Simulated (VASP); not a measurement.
# YSb under strain

How does the pressure of YSb answer to a change of volume? The bands are shown for each cell. All runs use LDA. Left out of this account: 1 further run (fields: a reference on another mesh). The start is a cell from a database of measured crystal structures.

Main program and level: VASP 6.6.1; LDA; plane waves and PAW (Y_sv, Sb).

### Step 1. Set-up

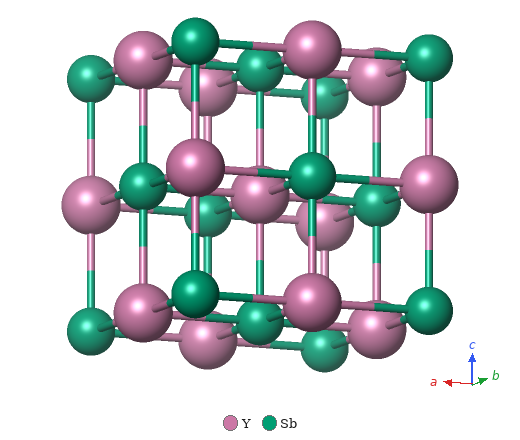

The starting structure, seen from a free direction (yttrium pink, antimony teal). This picture shows the conventional cell, with its axes. Some periodic images of atoms are drawn too.

### Step 2. Bands, cell as listed

Levels along the symmetry lines show where the bands peak and cross; KPOINTS_OPT computes them in the converged potential. LDA, the lowest rung, knows the local density alone.

The input, INCAR:

```
SYSTEM = YSb
PREC = Accurate
ENCUT = 400
EDIFF = 1E-06
NELM = 100
ISMEAR = -1
SIGMA = 0.05
LREAL = .FALSE.
ALGO = Normal
GGA = CA
NBANDS = 20
LASPH = .TRUE.
LORBIT = 11
LWAVE = .FALSE.
LCHARG = .FALSE.
KPAR = 2
```

The input, POSCAR:

```
YSb
1.0
    0.0000000000      3.0822500000      3.0822500000
    3.0822500000      0.0000000000      3.0822500000
    3.0822500000      3.0822500000      0.0000000000
Y Sb
1 1
Direct
    0.5000000000      0.5000000000      0.5000000000
    0.0000000000      0.0000000000      0.0000000000
```

The input, KPOINTS:

```
Automatic mesh
0
Gamma
11 11 11
0 0 0
```

The input, KPOINTS_OPT:

```
Line mode
16
Line-mode
Reciprocal
  0.00000000   0.00000000   0.00000000 GAMMA
  0.50000000   0.00000000   0.50000000 X

  0.50000000   0.00000000   0.50000000 X
  0.50000000   0.25000000   0.75000000 W

  0.50000000   0.25000000   0.75000000 W
  0.37500000   0.37500000   0.75000000 K

  0.37500000   0.37500000   0.75000000 K
  0.00000000   0.00000000   0.00000000 GAMMA

  0.00000000   0.00000000   0.00000000 GAMMA
  0.50000000   0.50000000   0.50000000 L

  0.50000000   0.50000000   0.50000000 L
  0.62500000   0.25000000   0.62500000 U

  0.62500000   0.25000000   0.62500000 U
  0.50000000   0.25000000   0.75000000 W

  0.50000000   0.25000000   0.75000000 W
  0.50000000   0.50000000   0.50000000 L

  0.50000000   0.50000000   0.50000000 L
  0.37500000   0.37500000   0.75000000 K

  0.62500000   0.25000000   0.62500000 U
  0.50000000   0.00000000   0.50000000 X
```

Potentials, in the order of the species: Y_sv and Sb (LDA family, release 64).

Run with:

```console
mpirun -np 2 vasp_std
```

Output:

```text
[banner, memory and clock lines left out]
running    2 mpi-ranks, on    1 nodes
 distrk:  each k-point on    1 cores,    2 groups
 distr:  one band on    1 cores,    1 groups

 POSCAR found type information on POSCAR Y Sb
 POSCAR found :  2 types and       2 ions
 LDA part: xc-table for (Slater(with rela. corr.)+CA(PZ))
 , standard interpolation
 POSCAR, INCAR and KPOINTS ok, starting setup
 FFT: planning ... GRIDC
 FFT: planning ... GRID_SOFT
 FFT: planning ... GRID
 WAVECAR not read
 entering main loop
       N       E                     dE             d eps       ncg     rms          rms(c)
DAV:   1     0.485127380801E+02    0.48513E+02   -0.55891E+03  2272   0.571E+02
DAV:   2    -0.113012338108E+02   -0.59814E+02   -0.56656E+02  2948   0.154E+02
DAV:   3    -0.149402164415E+02   -0.36390E+01   -0.35739E+01  3284   0.262E+01
DAV:   4    -0.150551684472E+02   -0.11495E+00   -0.11474E+00  2820   0.433E+00
DAV:   5    -0.150571208927E+02   -0.19524E-02   -0.19523E-02  2796   0.534E-01    0.256E+01
DAV:   6    -0.142875504870E+02    0.76957E+00   -0.39978E-01  2368   0.411E+00    0.183E+01
DAV:   7    -0.142320875508E+02    0.55463E-01   -0.27086E-01  2864   0.316E+00    0.407E+00
DAV:   8    -0.142063710164E+02    0.25717E-01   -0.85258E-02  2312   0.181E+00    0.560E-01
DAV:   9    -0.142044047671E+02    0.19662E-02   -0.65558E-03  2416   0.520E-01    0.329E-01
DAV:  10    -0.142044357430E+02   -0.30976E-04   -0.41794E-04  2852   0.119E-01    0.299E-01
DAV:  11    -0.142044251823E+02    0.10561E-04   -0.84034E-05  2460   0.607E-02    0.263E-02
DAV:  12    -0.142044253072E+02   -0.12486E-06   -0.46204E-06  2500   0.130E-02
   1 F= -.14204425E+02 E0= -.14203050E+02  d E =-.275094E-02
 Start KPOINTS_OPT (optional k-point list driver)
k-point batch [1-56\160]
       N       E                     dE             ncg
DAV:   1    -0.581270567723E+04   -0.28419E+05     2248
DAV:   2    -0.923004294656E+04   -0.34173E+04     2996
DAV:   3    -0.944211529472E+04   -0.21207E+03     3400
DAV:   4    -0.944782541081E+04   -0.57101E+01     2760
DAV:   5    -0.944794231595E+04   -0.11691E+00     2796
DAV:   6    -0.944794622685E+04   -0.39109E-02     2984
DAV:   7    -0.944794630463E+04   -0.77784E-04     2808
DAV:   8    -0.944794630851E+04   -0.38710E-05     2152
DAV:   9    -0.944794630860E+04   -0.92965E-07     1508
[...]
k-point batch [113-160\160]
       N       E                     dE             ncg
DAV:   1    -0.142562101852E+04   -0.27275E+05     1952
DAV:   2    -0.430333817421E+04   -0.28777E+04     2584
DAV:   3    -0.448918900522E+04   -0.18585E+03     2884
DAV:   4    -0.449467485531E+04   -0.54859E+01     2432
DAV:   5    -0.449479137284E+04   -0.11652E+00     2324
DAV:   6    -0.449479435238E+04   -0.29795E-02     2512
DAV:   7    -0.449479443185E+04   -0.79473E-04     2440
DAV:   8    -0.449479443474E+04   -0.28826E-05     1872
DAV:   9    -0.449479443482E+04   -0.78942E-07     1424
```

Wall time 99 s (2 MPI ranks of AMD EPYC 7R43, shared host); peak memory 0.33 GiB; 3.3 min of CPU time.

Lines that name or quote the potential files are left out of all logs, and their timing lines are given in words.

From OUTCAR (step 2):

```text
ion  position               nearest neighbor table
   1  0.500  0.500  0.500-   2 3.08   2 3.08   2 3.08   2 3.08   2 3.08   2 3.08
   2  0.000  0.000  0.000-   1 3.08   1 3.08   1 3.08   1 3.08   1 3.08   1 3.08

  LATTYP: Found a face centered cubic cell.
 ALAT       =     6.1645000000

 Subroutine GETGRP returns: Found 48 space group operations
 (whereof 48 operations were pure point group operations)

The static configuration has the point symmetry O_h .

 Found     56 irreducible k-points:

   k-points           NKPTS =     56   k-points in BZ     NKDIM =     56   number of bands    NBANDS=     20

   dimension x,y,z NGX =    28 NGY =   28 NGZ =   28
   dimension x,y,z NGXF=    56 NGYF=   56 NGZF=   56

   ENCUT  =  400.0 eV  29.40 Ry    5.42 a.u.   7.11  7.11  7.11*2*pi/ulx,y,z

   NELECT =      16.0000    total number of electrons

 k-points in reciprocal lattice and weights: Automatic mesh
   0.00000000  0.00000000  0.00000000       0.001
   0.09090909  0.00000000  0.00000000       0.006
   0.18181818  0.00000000  0.00000000       0.006
   0.27272727  0.00000000  0.00000000       0.006
   0.36363636  0.00000000  0.00000000       0.006
   0.45454545  0.00000000  0.00000000       0.006
   0.09090909  0.09090909  0.00000000       0.005
   0.18181818  0.09090909  0.00000000       0.018
   0.27272727  0.09090909  0.00000000       0.018
[...]
-0.36363636  0.45454545  0.18181818       0.018
  -0.27272727  0.45454545  0.18181818       0.018

 average (electrostatic) potential at core
       1 -35.6887       2 -87.3933

 E-fermi :   5.1094

 k-point     1 :       0.0000    0.0000    0.0000
  band No.  band energies     occupation
      1     -37.5327      2.00000
      2     -17.6220      2.00000
      3     -17.6220      2.00000
      4     -17.6220      2.00000
      5      -4.8384      2.00000
      6       5.8344      0.00000
      7       5.8344      0.00000
      8       5.8344      0.00000
      9       6.1152      0.00000
     10       6.1152      0.00000
    ...

 k-point     2 :       0.0909    0.0000    0.0000
  band No.  band energies     occupation
    ...
      2     -17.6309      2.00000
      3     -17.6224      2.00000
      4     -17.6224      2.00000
      5      -4.7500      2.00000
      6       4.8881      1.97635
      7       5.2111      0.23150
      8       5.2111      0.23149
      9       6.2876      0.00000
     10       6.2876      0.00000
     11       6.5243      0.00000
    ...

 k-point     3 :       0.1818    0.0000    0.0000
  band No.  band energies     occupation
    ...
      4     -17.6233      2.00000
      5      -4.4969      2.00000
      6       3.6351      2.00000
      7       4.4768      1.99999
      8       4.4768      1.99999
      9       6.5660      0.00000
     10       6.5660      0.00000
     11       6.7198      0.00000
     12       8.5580      0.00000
     13       8.5580      0.00000
    ...

  Total       -1.1398192     -1.1398192     -1.1398192      0.0000000     -0.0000000     -0.0000000
  in kB      -31.1826456    -31.1826456    -31.1826456      0.0000000     -0.0000000     -0.0000000
  external PRESSURE =     -31.1826456 kB  Pullay stress =       0.0000000 kB

  energy-cutoff  :      400.00
  volume of cell :       58.56
      direct lattice vectors                 reciprocal lattice vectors
     0.000000000  3.082250000  3.082250000    -0.162219158  0.162219158  0.162219158
     3.082250000  0.000000000  3.082250000     0.162219158 -0.162219158  0.162219158
     3.082250000  3.082250000  0.000000000     0.162219158  0.162219158 -0.162219158

 POSITION                                       TOTAL-FORCE (eV/Angst)
 -----------------------------------------------------------------------------------
      3.08225      3.08225      3.08225         0.000000      0.000000      0.000000
      0.00000      0.00000      0.00000        -0.000000     -0.000000     -0.000000
 -----------------------------------------------------------------------------------
    total drift:                                0.000000      0.000000      0.000000

  FREE ENERGIE OF THE ION-ELECTRON SYSTEM (eV)
  ---------------------------------------------------
  free  energy   TOTEN  =       -14.2044253072 eV

  energy  without entropy=      -14.2016743712  energy(sigma->0) =      -14.20304984

 total charge
# of ion       s       p       d       f       tot
--------------------------------------------------
    1        2.174   6.307   0.966   0.027   9.473
    2        1.125   1.458   0.014   0.000   2.597
--------------------------------------------------
tot          3.298   7.765   0.980   0.027  12.070

[... 3 further parts left out ...]
```

Spin-orbit coupling is off here; with elements this heavy it splits and shifts levels by tenths of an eV or more. At this level the cell is under a tension of 3.1 GPa, so at these settings it is away from equilibrium.

Numbers from this step:

* SCF cycles: 12
* electrons: 16
* bands: 20
* irreducible k-points: 56
* symmetry operations: 48
* free energy (TOTEN): -14.20 eV
* energy at zero smearing: -14.20 eV
* Fermi energy: 5.109 eV
* pressure: -3.118 GPa
* metallic: yes

Electronic bands along the path, in eV, zero at the Fermi level; # counts the bands kept:

| point | #1 | #2 | #3 | #4 | #5 | #6 | #7 | #8 |
| --- | --- | --- | --- | --- | --- | --- | --- | --- |
| Γ | -9.95 | 0.72 | 0.72 | 0.72 | 1.01 | 1.01 | 1.01 | 1.65 |
| X | -8.78 | -2.90 | -0.75 | -0.75 | -0.52 | 2.49 | 2.83 | 3.47 |
| W | -8.56 | -2.43 | -2.43 | -2.29 | 2.26 | 2.26 | 2.71 | 3.47 |
| K | -8.59 | -2.72 | -2.69 | -1.37 | 0.97 | 3.04 | 3.47 | 3.49 |
| Γ | -9.95 | 0.72 | 0.72 | 0.72 | 1.01 | 1.01 | 1.01 | 1.65 |
| L | -8.46 | -4.26 | -1.84 | -1.84 | 2.81 | 2.81 | 3.06 | 3.37 |
| U | -8.59 | -2.72 | -2.69 | -1.37 | 0.97 | 3.04 | 3.47 | 3.49 |
| W | -8.56 | -2.43 | -2.43 | -2.29 | 2.26 | 2.26 | 2.71 | 3.47 |
| L | -8.46 | -4.26 | -1.84 | -1.84 | 2.81 | 2.81 | 3.06 | 3.37 |
| K | -8.59 | -2.72 | -2.69 | -1.37 | 0.97 | 3.04 | 3.47 | 3.49 |
| jump to U | -8.59 | -2.72 | -2.69 | -1.37 | 0.97 | 3.04 | 3.47 | 3.49 |
| X | -8.78 | -2.90 | -0.75 | -0.75 | -0.52 | 2.49 | 2.83 | 3.47 |

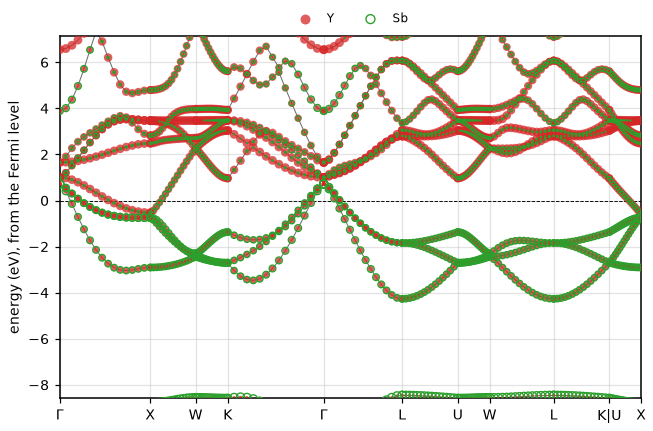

Electronic bands along the path; dots are coloured as in the legend, and their area grows with the weight.

There is no gap at this level.

### Step 3. Bands, volume times 1.04

The cell is expanded evenly, with fractional positions held.

INCAR is that of step 2.

The input, POSCAR:

```
YSb
1.0
    0.0000000000      3.1228105724      3.1228105724
    3.1228105724      0.0000000000      3.1228105724
    3.1228105724      3.1228105724      0.0000000000
Y Sb
1 1
Direct
    0.5000000000      0.5000000000      0.5000000000
    0.0000000000      0.0000000000      0.0000000000
```

KPOINTS is that of step 2.

KPOINTS_OPT is that of step 2.

Run with:

```console
mpirun -np 2 vasp_std
```

Output:

```text
[... set-up lines as in an earlier step ...]
 entering main loop
       N       E                     dE             d eps       ncg     rms          rms(c)
DAV:   1     0.495537137105E+02    0.49554E+02   -0.54716E+03  2256   0.562E+02
DAV:   2    -0.111664942154E+02   -0.60720E+02   -0.57888E+02  2944   0.155E+02
DAV:   3    -0.149233671773E+02   -0.37569E+01   -0.36933E+01  3300   0.268E+01
DAV:   4    -0.150597163706E+02   -0.13635E+00   -0.13604E+00  2976   0.461E+00
DAV:   5    -0.150619053177E+02   -0.21889E-02   -0.21888E-02  2772   0.522E-01    0.239E+01
DAV:   6    -0.142327171804E+02    0.82919E+00   -0.41572E-01  2364   0.418E+00    0.175E+01
DAV:   7    -0.141699332098E+02    0.62784E-01   -0.26899E-01  2832   0.313E+00    0.451E+00
DAV:   8    -0.141467647683E+02    0.23168E-01   -0.86188E-02  2328   0.179E+00    0.579E-01
DAV:   9    -0.141437095555E+02    0.30552E-02   -0.67094E-03  2416   0.545E-01    0.351E-01
DAV:  10    -0.141437481528E+02   -0.38597E-04   -0.50306E-04  2748   0.143E-01    0.334E-01
DAV:  11    -0.141437266153E+02    0.21538E-04   -0.11044E-04  2456   0.688E-02    0.241E-02
DAV:  12    -0.141437259797E+02    0.63560E-06   -0.89653E-06  2544   0.174E-02
   1 F= -.14143726E+02 E0= -.14142242E+02  d E =-.296756E-02
 Start KPOINTS_OPT (optional k-point list driver)
k-point batch [1-56\160]
       N       E                     dE             ncg
DAV:   1    -0.619154827318E+04   -0.28414E+05     2272
DAV:   2    -0.953723439591E+04   -0.33457E+04     2940
DAV:   3    -0.975639702539E+04   -0.21916E+03     3472
DAV:   4    -0.976256569643E+04   -0.61687E+01     2748
DAV:   5    -0.976267684917E+04   -0.11115E+00     2804
DAV:   6    -0.976268079932E+04   -0.39501E-02     2964
DAV:   7    -0.976268085687E+04   -0.57548E-04     2828
DAV:   8    -0.976268085933E+04   -0.24614E-05     2032
DAV:   9    -0.976268085944E+04   -0.10413E-06     1520
[...]
k-point batch [113-160\160]
       N       E                     dE             ncg
DAV:   1    -0.158252063683E+04   -0.27002E+05     1960
DAV:   2    -0.448619145838E+04   -0.29037E+04     2556
DAV:   3    -0.467682892607E+04   -0.19064E+03     2912
DAV:   4    -0.468330460533E+04   -0.64757E+01     2424
DAV:   5    -0.468344064832E+04   -0.13604E+00     2336
DAV:   6    -0.468344457530E+04   -0.39270E-02     2592
DAV:   7    -0.468344463502E+04   -0.59725E-04     2424
DAV:   8    -0.468344463653E+04   -0.15049E-05     1732
DAV:   9    -0.468344463663E+04   -0.10591E-06     1464
```

Run time: 2.3 min. Hardware: 2 MPI ranks; peak memory 0.35 GiB; 4.5 min of CPU time.

Parts of OUTCAR (step 3):

```text
  LATTYP: Found a face centered cubic cell.
 ALAT       =     6.2456211448

The static configuration has the point symmetry O_h .

 Found     56 irreducible k-points:

   dimension x,y,z NGX =    30 NGY =   30 NGZ =   30
   dimension x,y,z NGXF=    60 NGYF=   60 NGZF=   60

   ENCUT  =  400.0 eV  29.40 Ry    5.42 a.u.   7.20  7.20  7.20*2*pi/ulx,y,z

   NELECT =      16.0000    total number of electrons

 E-fermi :   4.8190

 k-point     1 :       0.0000    0.0000    0.0000
  band No.  band energies     occupation
      1     -37.9884      2.00000
      2     -18.0634      2.00000
      3     -18.0634      2.00000
      4     -18.0634      2.00000
      5      -5.0019      2.00000
      6       5.4582      0.00001
      7       5.4582      0.00001
      8       5.4582      0.00001
      9       5.8054      0.00000
     10       5.8054      0.00000
    ...

 k-point     2 :       0.0909    0.0000    0.0000
  band No.  band energies     occupation
    ...
      2     -18.0707      2.00000
      3     -18.0637      2.00000
      4     -18.0637      2.00000
      5      -4.9194      2.00000
      6       4.5568      1.98950
      7       4.8800      0.45590
      8       4.8800      0.45590
      9       5.9652      0.00000
     10       5.9652      0.00000
     11       6.1684      0.00000
    ...

  Total       -1.9597044     -1.9597044     -1.9597044      0.0000000      0.0000000     -0.0000000
  in kB      -51.5506594    -51.5506594    -51.5506594      0.0000000      0.0000000     -0.0000000
  external PRESSURE =     -51.5506594 kB  Pullay stress =       0.0000000 kB

  energy-cutoff  :      400.00
  volume of cell :       60.91
      direct lattice vectors                 reciprocal lattice vectors
     0.000000000  3.122810572  3.122810572    -0.160112177  0.160112177  0.160112177
     3.122810572  0.000000000  3.122810572     0.160112177 -0.160112177  0.160112177
     3.122810572  3.122810572  0.000000000     0.160112177  0.160112177 -0.160112177

 POSITION                                       TOTAL-FORCE (eV/Angst)
 -----------------------------------------------------------------------------------
      3.12281      3.12281      3.12281        -0.000000     -0.000000      0.000000
      0.00000      0.00000      0.00000         0.000000      0.000000     -0.000000
 -----------------------------------------------------------------------------------
    total drift:                                0.000000     -0.000000      0.000000

  FREE ENERGIE OF THE ION-ELECTRON SYSTEM (eV)
  ---------------------------------------------------
  free  energy   TOTEN  =       -14.1437259797 eV

  energy  without entropy=      -14.1407584244  energy(sigma->0) =      -14.14224220

 total charge
# of ion       s       p       d       f       tot
--------------------------------------------------
    1        2.171   6.282   0.924   0.024   9.401
    2        1.124   1.439   0.013   0.000   2.575
--------------------------------------------------
tot          3.295   7.721   0.936   0.024  11.976

[... 3 parts as in an earlier step ...]

[... 6 further parts left out ...]
```

Numbers from this step:

```
free energy (TOTEN)     : -14.14 eV
energy at zero smearing : -14.14 eV
Fermi energy            : 4.819 eV
pressure                : -5.155 GPa
```

Electronic bands along the path, in eV, zero at the Fermi level; # counts the bands kept:

```csv
point,#1,#2,#3,#4,#5,#6,#7,#8
Γ,-9.82,0.64,0.64,0.64,0.99,0.99,0.99,1.58
X,-8.72,-2.86,-0.78,-0.78,-0.47,2.37,2.61,3.30
W,-8.52,-2.39,-2.39,-2.26,2.17,2.17,2.55,3.31
K,-8.55,-2.66,-2.65,-1.36,0.94,2.91,3.26,3.32
Γ,-9.82,0.64,0.64,0.64,0.99,0.99,0.99,1.58
L,-8.45,-4.16,-1.79,-1.79,2.69,2.69,2.90,3.27
U,-8.55,-2.66,-2.65,-1.36,0.94,2.91,3.26,3.32
W,-8.52,-2.39,-2.39,-2.26,2.17,2.17,2.55,3.31
L,-8.45,-4.16,-1.79,-1.79,2.69,2.69,2.90,3.27
K,-8.55,-2.66,-2.65,-1.36,0.94,2.91,3.26,3.32
jump to U,-8.55,-2.66,-2.65,-1.36,0.94,2.91,3.26,3.32
X,-8.72,-2.86,-0.78,-0.78,-0.47,2.37,2.61,3.30
```

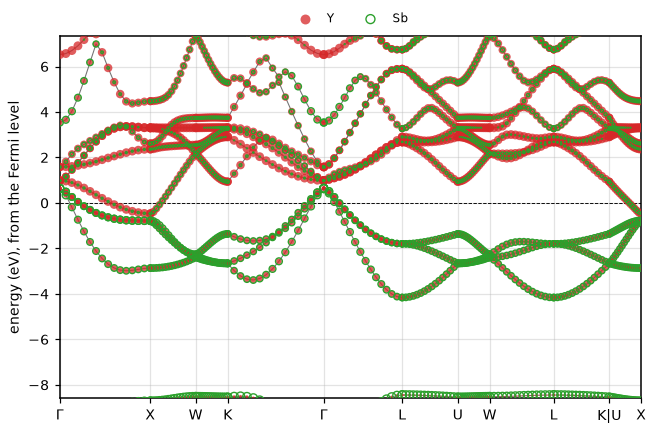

Electronic bands along the path; dots are coloured as in the legend, and their area grows with the weight.

 The pressure is -5.16 GPa.

Between step 2 and this run (cell volume +4.0 %) the value for the pressure moves from -3.12 GPa to -5.16 GPa.

(Part 1 of 3 ends here.)

[Lines on the potential files, build, host, timing and source positions are cut from VASP's logs without a mark.]

[Logs are printed without paths, hosts, clocks, repeated set-up lines and the standing remarks that a program may print on its own settings, such as how far it seeks lower states.]

[Hosts, paths, dates, database ids (printed as entryN), source tags and the programs' standing remarks are cut or masked in the printed files.]

[A measured line is paired with the nearest computed mode of its activity, which favours agreement.]

[In band tables of VASP the shares of atoms and orbitals are scaled to a sum of 1 inside the atoms' spheres.]
